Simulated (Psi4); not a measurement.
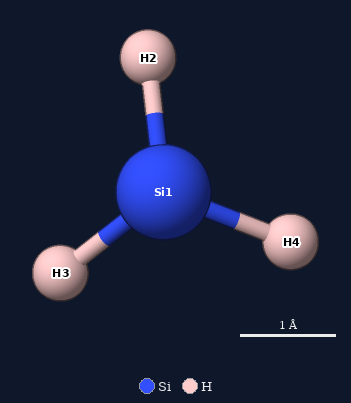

**Figure 1.** The structure as given in the input (ball-and-stick view, seen on its broad side; atoms are numbered from 1 in the order of the input). Bond lengths as drawn: H–Si 1.49 Å.

Single-point calculation of SiH$_{3}$ (charge +1)

- system: SiH$_{3}$, charge +1
- method: MP3/cc-pVTZ, RHF (Psi4 1.11)

The geometry is that of the parent species in another charge or spin state. The geometry comes from this level: PBE0-D4/def2-TZVP.

## Input file (run.py)
```python
import numpy as np
from ase.calculators.psi4 import Psi4
from ase import Atoms

a = Atoms(['Si', 'H', 'H', 'H'], positions=[
    [0.293780, -0.026900, -0.164030],
    [0.559150, 0.665300, 1.123900],
    [-0.224040, -1.401650, 0.060130],
    [-0.628890, 0.763250, -1.019990],
])
calc = Psi4(atoms=a, method='mp3', basis='cc-pVTZ', memory='2200MB', num_threads=1, charge=1, multiplicity=1, label='psi4-calc')
calc.psi4.set_options({'puream': True, 'e_convergence': 1e-09, 'd_convergence': 1e-08, 'scf_type': 'pk', 'num_frozen_docc': 5, 'mp_type': 'conv'})
a.calc = calc

print(f'energy: {a.get_potential_energy():.6f} eV')
```

Machine: 1 thread of Intel Xeon @ 2.50GHz (Skylake/Cascade Lake), 189 GiB of memory available, shared host.

Launched with:
```bash
python run.py
```

## Output
```
=> Loading Basis Set <=

    Name: CC-PVTZ
    Role: ORBITAL
    Keyword: BASIS

         ---------------------------------------------------------
                                   SCF
                              RHF Reference
                        1 Threads,   2098 MiB Core
         ---------------------------------------------------------

  ==> Geometry <==

    Molecular point group: c1
    Full point group: C1

    Geometry (in Angstrom), charge = 1, multiplicity = 1:

       Center              X                  Y                   Z               Mass
    ------------   -----------------  -----------------  -----------------  -----------------
         SI           0.038203226073    -0.003498082856    -0.021330828105    27.976926534650
         H            0.303573226073     0.688701917144     1.266599171895     1.007825032230
         H           -0.479616773927    -1.378248082856     0.202829171895     1.007825032230
         H           -0.884466773927     0.786651917144    -0.877290828105     1.007825032230

  Running in c1 symmetry.

  Rotational constants: A =      4.70245  B =      4.70238  C =      2.77977 [cm^-1]
  Rotational constants: A = 140975.81792  B = 140973.94612  C =  83335.43846 [MHz]
  Nuclear repulsion =   15.603296005737015

  Charge       = 1
  Multiplicity = 1
  Electrons    = 16
  Nalpha       = 8
  Nbeta        = 8

  ==> Algorithm <==

  SCF Algorithm Type is PK.
  DIIS enabled.
  MOM disabled.
  Fractional occupation disabled.
  Guess Type is SAD.
  Energy threshold   = 1.00e-09
  Density threshold  = 1.00e-08
  Integral threshold = 1.00e-12

  ==> Primary Basis <==

  Basis Set: CC-PVTZ
    Blend: CC-PVTZ
    Number of shells: 30
    Number of basis functions: 76
    Number of Cartesian functions: 84
    Spherical Harmonics?: true
    Max angular momentum: 3

  ==> Integral Setup <==

  Using in-core PK algorithm.
   Calculation information:
      Number of atoms:                   4
      Number of AO shells:              30
      Number of primitives:             84
      Number of atomic orbitals:        84
      Number of basis functions:        76

      Integral cutoff                 1.00e-12
      Number of threads:                 1

  Performing in-core PK
  Using 8564402 doubles for integral storage.
  We computed 108345 shell quartets total.
  Whereas there are 108345 unique shell quartets.

  ==> DiskJK: Disk-Based J/K Matrices <==

    J tasked:                  Yes
    K tasked:                  Yes
    wK tasked:                  No
    Memory [MiB]:             1573
    Schwarz Cutoff:          1E-12

  Minimum eigenvalue in the overlap matrix is 3.0691464920E-03.
  Reciprocal condition number of the overlap matrix is 6.3664816532E-04.
    Using symmetric orthogonalization.

  ==> Pre-Iterations <==

  SCF Guess: Superposition of Atomic Densities via on-the-fly atomic UHF (no occupation information).

   -------------------------
    Irrep   Nso     Nmo
   -------------------------
     A         76      76
   -------------------------
    Total      76      76
   -------------------------

  ==> Iterations <==

                        Total Energy        Delta E     RMS |[F,P]|

   @RHF iter SAD:  -290.10681439171844   -2.90107e+02   0.00000e+00
   @RHF iter   1:  -290.29180129195476   -1.84987e-01   2.46545e-03 ADIIS/DIIS
   @RHF iter   2:  -290.32834003718187   -3.65387e-02   4.99599e-04 ADIIS/DIIS
   @RHF iter   3:  -290.33021450448729   -1.87447e-03   1.27205e-04 ADIIS/DIIS
   @RHF iter   4:  -290.33035714487335   -1.42640e-04   3.00557e-05 DIIS
   @RHF iter   5:  -290.33036499438674   -7.84951e-06   6.82776e-06 DIIS
   @RHF iter   6:  -290.33036541145236   -4.17066e-07   5.38793e-07 DIIS
   @RHF iter   7:  -290.33036541392880   -2.47644e-09   7.83772e-08 DIIS
   @RHF iter   8:  -290.33036541398417   -5.53655e-11   1.27643e-08 DIIS
   @RHF iter   9:  -290.33036541398474   -5.68434e-13   1.94760e-09 DIIS
  Energy and wave function converged.

  ==> Post-Iterations <==

    Orbital Energies [Eh]
    ---------------------

    Doubly Occupied:

       1A    -69.127066     2A     -6.470228     3A     -4.575928
       4A     -4.573208     5A     -4.573208     6A     -0.982663
       7A     -0.758313     8A     -0.758311

    Virtual:

       9A     -0.283258    10A     -0.077396    11A     -0.077394
      12A     -0.053802    13A      0.043972    14A      0.078932
      15A      0.078933    16A      0.089578    17A      0.089579
      18A      0.134336    19A      0.212975    20A      0.212976
      21A      0.234668    22A      0.317475    23A      0.483408
      24A      0.483409    25A      0.588164    26A      0.644351
      27A      0.644352    28A      0.752593    29A      0.835076
      30A      0.835077    31A      0.878516    32A      0.878517
      33A      0.888861    34A      0.965748    35A      0.965750
      36A      1.063778    37A      1.176079    38A      1.180564
      39A      1.180569    40A      1.297031    41A      1.297034
      42A      1.325503    43A      1.360480    44A      1.527645
      45A      1.527646    46A      2.141494    47A      2.347353
      48A      2.347357    49A      2.525678    50A      2.847689
      51A      2.847699    52A      3.169920    53A      3.211028
      54A      3.211030    55A      3.362227    56A      3.367160
      57A      3.367161    58A      3.452577    59A      3.561206
      60A      3.561215    61A      3.601945    62A      3.603620
      63A      3.603623    64A      3.724333    65A      3.917866
      66A      3.917866    67A      3.966298    68A      3.997240
      69A      4.030942    70A      4.030943    71A      4.134557
      72A      4.208550    73A      4.208557    74A      4.673995
      75A      4.673999    76A      4.974822

    Final Occupation by Irrep:
              A
    DOCC [     8 ]
    NA   [     8 ]
    NB   [     8 ]

  @RHF Final Energy:  -290.33036541398474

   => Energetics <=

    Nuclear Repulsion Energy =             15.6032960057370147
    One-Electron Energy =                -428.2294745916872785
    Two-Electron Energy =                 122.2958131719655199
    Total Energy =                       -290.3303654139847367

Computation Completed

Properties will be evaluated at   0.000000,   0.000000,   0.000000 [a0]

Properties computed using the SCF density matrix

 Multipole Moments:

 ------------------------------------------------------------------------------------
     Multipole            Electronic (a.u.)      Nuclear  (a.u.)        Total (a.u.)
 ------------------------------------------------------------------------------------

 L = 1.  Multiply by 2.5417464519 to convert [e a0] to [Debye]
 Dipole X            :          1.3714716           -0.9933632            0.3781084
 Dipole Y            :         -0.1255792            0.0909574           -0.0346218
 Dipole Z            :         -0.7657649            0.5546458           -0.2111191
 Magnitude           :                                                    0.4344375

 ------------------------------------------------------------------------------------

	total time  =          5 seconds =       0.08 minutes
 MINTS: Wrapper to libmints.

   Calculation information:
      Number of threads:                 1
      Number of atoms:                   4
      Number of AO shells:              30
      Number of SO shells:              30
      Number of primitives:             84
      Number of atomic orbitals:        84
      Number of basis functions:        76

      Number of irreps:                  1
      Integral cutoff                 1.00e-12
      Number of functions per irrep: [  76 ]

 OEINTS: Overlap, kinetic, potential, dipole, and quadrupole integrals
         stored in file 35.

      Computing two-electron integrals...done
      Computed 4108811 non-zero two-electron integrals.
        Stored in file 33.

  Module OCC Options:
  ----------------------------------------------------------------------------
  ACTIVE                        => (empty)
  BASIS_RELATIVISTIC            => (empty)
  BENCH                         => (empty)
  CACHELEVEL                    => (empty)
  CCL_ENERGY                    => (empty)
  CC_MAXITER                    => (empty)
  CC_TYPE                       => (empty)
  CEPA_OS_SCALE                 => (empty)
  CEPA_SOS_SCALE                => (empty)
  CEPA_SS_SCALE                 => (empty)
  CEPA_TYPE                     => (empty)
  CI_TYPE                       => (empty)
  CUBEPROP_BASIS_FUNCTIONS      => (empty)
  CUBEPROP_FILEPATH             => (empty)
  CUBEPROP_ISOCONTOUR_THRESHOLD => (empty)
  CUBEPROP_ORBITALS             => (empty)
  CUBEPROP_TASKS                => (empty)
  CUBIC_BASIS_TOLERANCE         => (empty)
  CUBIC_BLOCK_MAX_POINTS        => (empty)
  CUBIC_GRID_OVERAGE            => (empty)
  CUBIC_GRID_SPACING            => (empty)
  CUTOFF                        => (empty)
  DDX                           => (empty)
  DEBUG                         => (empty)
  DERTYPE                       => (empty)
  DF_BASIS_CC                   => (empty)
  DIE_IF_NOT_CONVERGED          => (empty)
  DIIS_MAX_VECS                 => (empty)
  DIIS_MIN_VECS                 => (empty)
  DKH_ORDER                     => (empty)
  DOCC                          => (empty)
  DO_DIIS                       => (empty)
  DO_LEVEL_SHIFT                => (empty)
  DO_SCS                        => (empty)
  DO_SOS                        => (empty)
  E3_SCALE                      => (empty)
  EA_POLES                      => (empty)
  EKT_EA                        => (empty)
  EKT_IP                        => (empty)
  EP_EA_POLES                   => (empty)
  EP_IP_POLES                   => (empty)
  EP_MAXITER                    => (empty)
  EXTERNAL_POTENTIAL_SYMMETRY   => (empty)
  E_CONVERGENCE                 => 1e-09           !
  FREEZE_CORE                   => (empty)
  FREEZE_CORE_POLICY            => (empty)
  FROZEN_DOCC                   => (empty)
  FROZEN_UOCC                   => (empty)
  INTEGRAL_PACKAGE              => (empty)
  IP_POLES                      => (empty)
  LEVEL_SHIFT                   => (empty)
  LITERAL_CFOUR                 => (empty)
  LS_THC_BASIS_TOLERANCE        => (empty)
  LS_THC_DF                     => (empty)
  LS_THC_PRUNING_SCHEME         => (empty)
  LS_THC_RADIAL_POINTS          => (empty)
  LS_THC_SPHERICAL_POINTS       => (empty)
  LS_THC_S_EPSILON              => (empty)
  LS_THC_WEIGHTS_TOLERANCE      => (empty)
  MAT_NUM_COLUMN_PRINT          => (empty)
  MAX_MOGRAD_CONVERGENCE        => (empty)
  MAX_RADIAL_MOMENT             => (empty)
  MBIS_D_CONVERGENCE            => (empty)
  MBIS_MAXITER                  => (empty)
  MBIS_PRUNING_SCHEME           => (empty)
  MBIS_RADIAL_POINTS            => (empty)
  MBIS_SPHERICAL_POINTS         => (empty)
  MOGRAD_DAMPING                => (empty)
  MOLDEN_WITH_VIRTUAL           => (empty)
  MO_MAXITER                    => (empty)
  MO_READ                       => (empty)
  MO_STEP_MAX                   => (empty)
  MO_WRITE                      => (empty)
  MP2_OS_SCALE                  => (empty)
  MP2_SOS_SCALE                 => (empty)
  MP2_SOS_SCALE2                => (empty)
  MP2_SS_SCALE                  => (empty)
  MP2_TYPE                      => (empty)
  MP_TYPE                       => CONV            !
  NAT_ORBS                      => (empty)
  NUM_FROZEN_DOCC               => 5               !
  NUM_FROZEN_UOCC               => (empty)
  NUM_GPUS                      => (empty)
  OCC_ORBS_PRINT                => (empty)
  OEPROP                        => (empty)
  OPT_METHOD                    => (empty)
  ORBITAL_OPTIMIZER_PACKAGE     => (empty)
  ORB_OPT                       => FALSE           !
  ORB_RESP_SOLVER               => (empty)
  ORTH_TYPE                     => (empty)
  OS_SCALE                      => (empty)
  PARENT_SYMMETRY               => (empty)
  PCG_BETA_TYPE                 => (empty)
  PCG_CONVERGENCE               => (empty)
  PCG_MAXITER                   => (empty)
  PCM                           => (empty)
  PE                            => (empty)
  PRINT                         => (empty)
  PRINT_NOONS                   => (empty)
  PROPERTIES                    => (empty)
  PROPERTIES_ORIGIN             => (empty)
  PUREAM                        => TRUE            !
  QC_MODULE                     => (empty)
  RAS1                          => (empty)
  RAS2                          => (empty)
  RAS3                          => (empty)
  RAS4                          => (empty)
  RELATIVISTIC                  => (empty)
  RELAXED                       => (empty)
  REMP_A                        => (empty)
  RESTRICTED_DOCC               => (empty)
  RESTRICTED_UOCC               => (empty)
  RMS_MOGRAD_CONVERGENCE        => (empty)
  R_CONVERGENCE                 => (empty)
  SCF_TYPE                      => PK              !
  SCREENING                     => (empty)
  SCS_TYPE                      => (empty)
  SOCC                          => (empty)
  SOS_TYPE                      => (empty)
  SPIN_SCALE_TYPE               => NONE            !
  SS_SCALE                      => (empty)
  SYMMETRIZE                    => (empty)
  TPDM_ABCD_TYPE                => (empty)
  WFN                           => (empty)
  WFN_TYPE                      => OMP3            !
  WRITER_FILE_LABEL             => (empty)
  ZORA_BASIS_TOLERANCE          => (empty)
  ZORA_NR_DEBUG                 => (empty)
  ZORA_PRUNING_SCHEME           => (empty)
  ZORA_RADIAL_POINTS            => (empty)
  ZORA_SPHERICAL_POINTS         => (empty)

 ==============================================================================
 ==============================================================================
 ==============================================================================

                             MP3

 ==============================================================================
 ==============================================================================
 ==============================================================================

	MO spaces per irreps...

	IRREP   FC    OCC   VIR  FV
	==============================
	   A     5     3    68    0
	==============================

	Computing MP2 energy using SCF MOs (Canonical MP2)...
	==============================================================================
	Nuclear Repulsion Energy (a.u.)    :    15.60329600573701
	SCF Energy (a.u.)                  :  -290.33036541398474
	REF Energy (a.u.)                  :  -290.33036541398474
	Alpha-Alpha Contribution (a.u.)    :    -0.00397512871139
	Alpha-Beta Contribution (a.u.)     :    -0.09734235850616
	Beta-Beta Contribution (a.u.)      :    -0.00397512871139
	Scaled_SS Correlation Energy (a.u.):    -0.00265008580759
	Scaled_OS Correlation Energy (a.u.):    -0.11681083020739
	SCS-MP2 Total Energy (a.u.)        :  -290.44982632999967
	SOS-MP2 Total Energy (a.u.)        :  -290.45691048004272
	SCSN-MP2 Total Energy (a.u.)       :  -290.34435786704887
	SCS-MP2-VDW Total Energy (a.u.)    :  -290.45893876158402
	SOS-PI-MP2 Total Energy (a.u.)     :  -290.46664471589338
	MP2 Correlation Energy (a.u.)      :    -0.10529261592893
	MP2 Total Energy (a.u.)            :  -290.43565802991367
	==============================================================================

	Computing MP3 energy using SCF MOs (Canonical MP3)...
	==============================================================================
	Nuclear Repulsion Energy (a.u.)    :    15.60329600573701
	SCF Energy (a.u.)                  :  -290.33036541398474
	REF Energy (a.u.)                  :  -290.33036541398474
	Alpha-Alpha Contribution (a.u.)    :    -0.00455975203803
	Alpha-Beta Contribution (a.u.)     :    -0.11589123089187
	Beta-Beta Contribution (a.u.)      :    -0.00455975203803
	MP2.5 Correlation Energy (a.u.)    :    -0.11515167544843
	MP2.5 Total Energy (a.u.)          :  -290.44551708943317
	SCS-MP3 Total Energy (a.u.)        :  -290.45475585975942
	3rd Order Energy (a.u.)            :    -0.01971811903900
	MP3 Correlation Energy (a.u.)      :    -0.12501073496794
	MP3 Total Energy (a.u.)            :  -290.45537614895267
	==============================================================================

	total time  =          4 seconds =       0.07 minutes
```

## Standard output
```
energy: -7903.693363 eV
```

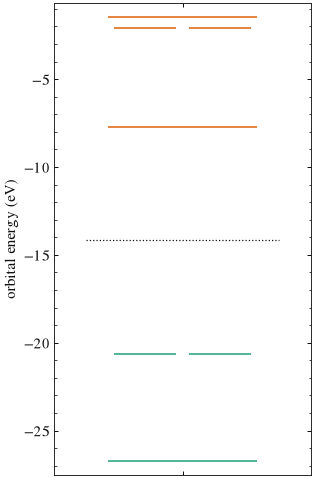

**Figure 2.** Orbital energies near the frontier (SCF reference); the dotted line parts filled from empty levels, and levels within 0.02 eV of each other stand side by side. Highest filled −20.63 eV, lowest empty −7.71 eV, 12.92 eV apart.

## Summary

```tsv
quantity	value
outcome	converged
total energy	−290.455376 hartree
SCF energy	−290.330365 hartree
MP2 energy	−290.435658 hartree
correlation energy	−0.125011 hartree
basis functions	76
HOMO of the SCF reference	−20.63 eV
LUMO of the SCF reference	−7.71 eV
wall time	15 s
peak memory	0.54 GiB
```
